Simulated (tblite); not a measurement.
# Run report: C₇H₁₃NSi, geometry relaxation (part 1 of 2)

System: C₇H₁₃NSi, SMILES C#C[SiH2]N(C)CCC=C.
Method: GFN2-xTB geometry optimisation, gas phase (tblite 0.8.0).

It belongs to a series of runs on one base structure; here: constitutional isomer.

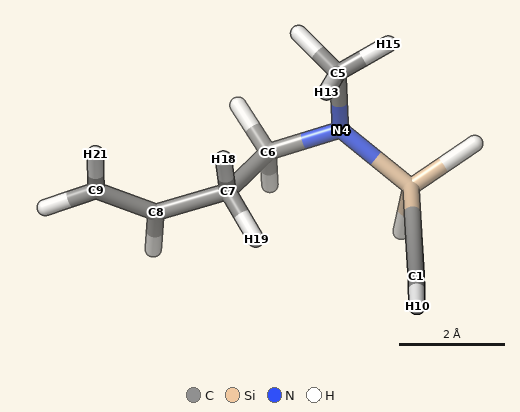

**Figure 1.** The starting structure (stick view, seen at a tilt; atoms are numbered from 1 in the order of the input).

Summary:

| quantity | value |
| --- | --- |
| outcome | converged |
| total energy | −712.4315 eV |
| hardware | 1 CPU thread, shared host |
| wall time | 3.2 s |
| peak memory | 0.18 GiB |

The input:
```
{"job": {"kind": "relax", "xc": "GFN2-xTB", "basis": "xTB"}, "charge": 0, "multiplicity": 1}
C      3.264000    -1.725500     0.178800
C      2.718600    -0.912800    -0.545200
Si     1.896000     0.334300    -1.635000
N      0.586400     1.093900    -0.796000
C      0.839500     1.952500     0.374800
C     -0.754500     0.462800    -0.684800
C     -0.889200    -0.611800     0.406700
C     -2.268400    -1.200000     0.429300
C     -3.108500    -1.131900     1.467000
H      3.721800    -2.438500     0.819600
H      2.829400     1.406500    -2.032700
H      1.316000    -0.306400    -2.845700
H      1.114600     1.378900     1.266700
H     -0.031900     2.564200     0.610700
H      1.648000     2.672200     0.161100
H     -1.029400     0.031900    -1.642100
H     -1.497700     1.253000    -0.509300
H     -0.652200    -0.196900     1.392900
H     -0.181200    -1.427800     0.238600
H     -2.587500    -1.732200    -0.465100
H     -2.843700    -0.612200     2.388900
H     -4.100400    -1.578800     1.420200
```

The first line tells a small driver script what to run in tblite; the rest is the geometry in Å.

Run as:
```bash
OMP_NUM_THREADS=1 python <driver script> task.json out
```

What the program printed:
```
step      E/eV     max force
  0    -712.26269    1.724
  1    -712.28075    3.706
  2    -712.33825    1.068
  3    -712.35749    0.757
  4    -712.37320    0.337
  5    -712.39187    0.342
  6    -712.39959    0.199
  7    -712.40445    0.145
  8    -712.40766    0.142
  9    -712.41043    0.128
 10    -712.41284    0.111
 11    -712.41515    0.095
 12    -712.41708    0.095
 13    -712.41839    0.089
 14    -712.41922    0.063
 15    -712.41988    0.052
 16    -712.42047    0.067
 17    -712.42091    0.059
 18    -712.42120    0.041
 19    -712.42141    0.033
 20    -712.42160    0.036
 21    -712.42179    0.035
 22    -712.42195    0.029
 23    -712.42212    0.030
 24    -712.42229    0.035
 25    -712.42246    0.035
 26    -712.42261    0.034
 27    -712.42278    0.033
 28    -712.42300    0.038
 29    -712.42333    0.048
 30    -712.42373    0.056
 31    -712.42412    0.045
 32    -712.42444    0.051
 33    -712.42474    0.046
 34    -712.42503    0.046
 35    -712.42530    0.051
 36    -712.42555    0.043
 37    -712.42581    0.041
 38    -712.42615    0.043
 39    -712.42655    0.042
 40    -712.42692    0.040
 41    -712.42720    0.039
 42    -712.42747    0.037
 43    -712.42772    0.039
 44    -712.42793    0.029
 45    -712.42810    0.024
 46    -712.42824    0.023
 47    -712.42834    0.022
 48    -712.42843    0.021
 49    -712.42850    0.018
 50    -712.42858    0.018
 51    -712.42866    0.024
 52    -712.42876    0.029
 53    -712.42887    0.021
 54    -712.42896    0.017
 55    -712.42902    0.017
 56    -712.42907    0.017
 57    -712.42910    0.013
 58    -712.42913    0.012
 59    -712.42916    0.015
 60    -712.42920    0.019
 61    -712.42923    0.017
 62    -712.42926    0.014
 63    -712.42928    0.010
 64    -712.42930    0.010
 65    -712.42932    0.010
 66    -712.42934    0.012
 67    -712.42937    0.012
 68    -712.42940    0.013
 69    -712.42943    0.014
 70    -712.42947    0.012
 71    -712.42951    0.013
 72    -712.42956    0.017
 73    -712.42961    0.018
 74    -712.42966    0.019
 75    -712.42972    0.020
 76    -712.42979    0.018
 77    -712.42986    0.015
 78    -712.42992    0.017
 79    -712.42997    0.014
 80    -712.42999    0.011
 81    -712.43002    0.010
 82    -712.43004    0.011
 83    -712.43007    0.011
 84    -712.43010    0.010
 85    -712.43012    0.010
 86    -712.43014    0.012
 87    -712.43017    0.014
 88    -712.43020    0.015
 89    -712.43022    0.013
 90    -712.43025    0.012
 91    -712.43028    0.012
 92    -712.43032    0.017
 93    -712.43036    0.019
 94    -712.43041    0.014
 95    -712.43045    0.014
 96    -712.43049    0.016
 97    -712.43054    0.022
 98    -712.43061    0.025
 99    -712.43068    0.018
100    -712.43073    0.018
101    -712.43077    0.017
102    -712.43082    0.019
103    -712.43089    0.022
104    -712.43094    0.019
105    -712.43098    0.017
106    -712.43102    0.030
107    -712.43107    0.042
108    -712.43113    0.028
109    -712.43127    0.018
110    -712.43130    0.024
111    -712.43135    0.022
112    -712.43142    0.014
113    -712.43146    0.013
114    -712.43150    0.015
115    -712.43152    0.011
116    -712.43154    0.010
```

Trajectory as extended XYZ (Å, eV, eV/Å), 10 of the 117 frames kept, from step=0 to step=116:
```
22
Properties=species:S:1:pos:R:3:forces:R:3 step=0 energy=-712.26269
C     3.2640   -1.7255    0.1788   -0.5570   0.7580  -0.6530
C     2.7186   -0.9128   -0.5452    0.9160  -1.1810   0.8600
Si    1.8960    0.3343   -1.6350   -0.4190   0.2700  -0.3300
N     0.5864    1.0939   -0.7960   -1.1870   0.0650   1.0020
C     0.8395    1.9525    0.3748    0.3980   0.0600  -0.6300
C    -0.7545    0.4628   -0.6848    0.7090   0.4300  -0.1190
C    -0.8892   -0.6118    0.4067   -0.0780  -0.1270   0.2660
C    -2.2684   -1.2000    0.4293   -0.6330   0.0310   0.6850
C    -3.1085   -1.1319    1.4670    0.3860   0.0670  -0.5180
H     3.7218   -2.4385    0.8196   -0.1540   0.2490  -0.2130
H     2.8294    1.4065   -2.0327   -0.0570  -0.1350   0.1770
H     1.3160   -0.3064   -2.8457    0.1030   0.0720   0.3780
H     1.1146    1.3789    1.2667    0.0090   0.0210  -0.1030
H    -0.0319    2.5642    0.6107   -0.1830  -0.1910  -0.0980
H     1.6480    2.6722    0.1611   -0.1270  -0.4890  -0.0630
H    -1.0294    0.0319   -1.6421    0.2500  -0.2050  -0.2610
H    -1.4977    1.2530   -0.5093    0.1810   0.0290   0.1920
H    -0.6522   -0.1969    1.3929   -0.1120   0.0880  -0.1520
H    -0.1812   -1.4278    0.2386    0.1260   0.0940  -0.2380
H    -2.5875   -1.7322   -0.4651    0.1590   0.1620   0.1080
H    -2.8437   -0.6122    2.3889   -0.1170  -0.2370  -0.3760
H    -4.1004   -1.5788    1.4202    0.3860   0.1690   0.0850
22
Properties=species:S:1:pos:R:3:forces:R:3 step=13 energy=-712.41839
C     3.2505   -1.7165    0.1687    0.0360  -0.0400   0.0150
C     2.7482   -0.9220   -0.5821   -0.0240   0.0070  -0.0230
Si    1.8500    0.3430   -1.6119    0.0210  -0.0210   0.0360
N     0.5475    1.0724   -0.7463   -0.0480  -0.0200  -0.0010
C     0.8392    1.9419    0.3663    0.0070   0.0360  -0.0360
C    -0.7563    0.4650   -0.6807   -0.0350  -0.0300  -0.0020
C    -0.8914   -0.6129    0.4112    0.0390   0.0010   0.0040
C    -2.2638   -1.2004    0.4326    0.0580   0.0060  -0.0430
C    -3.0980   -1.1227    1.4523   -0.0150   0.0160  -0.0050
H     3.7127   -2.4192    0.8035   -0.0110   0.0210  -0.0210
H     2.8006    1.4129   -1.9406   -0.0560  -0.0200   0.0260
H     1.2677   -0.3252   -2.7782   -0.0140   0.0230   0.0340
H     1.1210    1.3964    1.2746    0.0170   0.0050  -0.0280
H    -0.0361    2.5533    0.5921   -0.0230   0.0370   0.0060
H     1.6599    2.5997    0.0914    0.0680   0.0280   0.0500
H    -0.9703    0.0162   -1.6524   -0.0200  -0.0270  -0.0220
H    -1.5046    1.2462   -0.4954    0.0150   0.0250  -0.0120
H    -0.6598   -0.1760    1.3837   -0.0110   0.0020   0.0040
H    -0.1534   -1.3916    0.2000    0.0030  -0.0270   0.0140
H    -2.5602   -1.7064   -0.4776   -0.0090  -0.0100   0.0060
H    -2.8329   -0.6183    2.3673    0.0190  -0.0110   0.0000
H    -4.0810   -1.5602    1.4206   -0.0180   0.0000  -0.0020
22
Properties=species:S:1:pos:R:3:forces:R:3 step=26 energy=-712.42261
C     3.2603   -1.7299    0.1637   -0.0050   0.0050  -0.0100
C     2.7406   -0.9397   -0.5800   -0.0050   0.0060   0.0030
Si    1.8412    0.3342   -1.5974   -0.0110   0.0070   0.0010
N     0.5385    1.0816   -0.7488    0.0110   0.0020   0.0100
C     0.8386    1.9565    0.3589   -0.0060   0.0010   0.0020
C    -0.7605    0.4642   -0.6780    0.0120   0.0000   0.0020
C    -0.8847   -0.6152    0.4131   -0.0080  -0.0050  -0.0020
C    -2.2558   -1.2047    0.4257   -0.0080  -0.0170   0.0150
C    -3.0934   -1.1223    1.4428   -0.0040   0.0080  -0.0020
H     3.7291   -2.4283    0.7971    0.0060  -0.0060  -0.0110
H     2.7790    1.4147   -1.9160    0.0080  -0.0210   0.0020
H     1.2443   -0.3231   -2.7609    0.0070  -0.0030   0.0060
H     1.1098    1.4050    1.2671   -0.0050   0.0330   0.0030
H    -0.0273    2.5844    0.5819    0.0040  -0.0020  -0.0160
H     1.6758    2.6001    0.0924   -0.0050  -0.0180   0.0110
H    -0.9702    0.0098   -1.6493   -0.0260   0.0120   0.0090
H    -1.5122    1.2427   -0.4931    0.0100  -0.0090  -0.0090
H    -0.6634   -0.1761    1.3872    0.0070  -0.0090  -0.0050
H    -0.1442   -1.3933    0.2062    0.0090   0.0130   0.0040
H    -2.5530   -1.7118   -0.4834    0.0100   0.0070  -0.0090
H    -2.8213   -0.6241    2.3592   -0.0030   0.0060   0.0040
H    -4.0813   -1.5492    1.4108    0.0030  -0.0100  -0.0070
22
Properties=species:S:1:pos:R:3:forces:R:3 step=39 energy=-712.42655
C     3.2794   -1.7649    0.1372    0.0080  -0.0210   0.0090
C     2.7165   -0.9664   -0.5647    0.0200  -0.0050  -0.0170
Si    1.8250    0.3181   -1.5745    0.0210  -0.0100   0.0140
N     0.5336    1.0901   -0.7340   -0.0320   0.0030  -0.0180
C     0.8234    1.9967    0.3489    0.0080   0.0110  -0.0060
C    -0.7655    0.4751   -0.6535   -0.0140  -0.0360   0.0170
C    -0.8726   -0.6182    0.4256   -0.0080  -0.0100   0.0080
C    -2.2378   -1.2208    0.4225    0.0020   0.0140  -0.0040
C    -3.0923   -1.1306    1.4240   -0.0220   0.0080   0.0130
H     3.7801   -2.4710    0.7371   -0.0150   0.0040  -0.0040
H     2.7936    1.3686   -1.8938    0.0020   0.0270  -0.0070
H     1.2240   -0.3359   -2.7373   -0.0080  -0.0020   0.0000
H     1.0295    1.4792    1.2922   -0.0020  -0.0160   0.0180
H    -0.0216    2.6706    0.5054   -0.0240   0.0130  -0.0120
H     1.6984    2.5902    0.0955    0.0340   0.0180  -0.0080
H    -0.9948    0.0257   -1.6230    0.0090   0.0360  -0.0140
H    -1.5167    1.2495   -0.4496    0.0330  -0.0090  -0.0110
H    -0.6565   -0.1871    1.4047   -0.0090  -0.0180  -0.0050
H    -0.1209   -1.3834    0.2105   -0.0040   0.0170  -0.0020
H    -2.5201   -1.7284   -0.4917    0.0180  -0.0010   0.0160
H    -2.8348   -0.6258    2.3409   -0.0060   0.0020   0.0080
H    -4.0801   -1.5556    1.3769   -0.0080  -0.0230   0.0030
22
Properties=species:S:1:pos:R:3:forces:R:3 step=52 energy=-712.42876
C     3.2901   -1.7937    0.1184   -0.0010   0.0040  -0.0020
C     2.7303   -0.9824   -0.5711   -0.0020   0.0080   0.0040
Si    1.8295    0.3120   -1.5599   -0.0140   0.0190  -0.0160
N     0.5378    1.0902   -0.7245    0.0130   0.0040   0.0150
C     0.8193    2.0230    0.3382    0.0010   0.0070   0.0090
C    -0.7642    0.4809   -0.6382    0.0120   0.0100  -0.0130
C    -0.8720   -0.6196    0.4335    0.0060   0.0080  -0.0030
C    -2.2339   -1.2292    0.4267   -0.0040   0.0010   0.0090
C    -3.0998   -1.1403    1.4190   -0.0110   0.0040  -0.0020
H     3.7909   -2.5074    0.7081   -0.0010  -0.0160   0.0050
H     2.7922    1.3675   -1.8866   -0.0050  -0.0020   0.0030
H     1.2141   -0.3410   -2.7167    0.0060  -0.0030  -0.0060
H     0.9774    1.5288    1.3038    0.0020   0.0010  -0.0010
H    -0.0140    2.7227    0.4443    0.0040   0.0070  -0.0010
H     1.7184    2.5868    0.0983    0.0020  -0.0090  -0.0060
H    -1.0015    0.0481   -1.6130   -0.0040  -0.0170  -0.0030
H    -1.5055    1.2608   -0.4246   -0.0010  -0.0050   0.0020
H    -0.6559   -0.1965    1.4154   -0.0100   0.0050   0.0090
H    -0.1178   -1.3799    0.2124    0.0010  -0.0060  -0.0020
H    -2.5013   -1.7501   -0.4841    0.0020  -0.0050   0.0050
H    -2.8645   -0.6233    2.3350    0.0200   0.0010   0.0000
H    -4.0800   -1.5817    1.3648   -0.0150  -0.0140  -0.0050
```

Hardware used: one thread of Intel Xeon at 2.5 GHz. The machine was shared with other jobs.
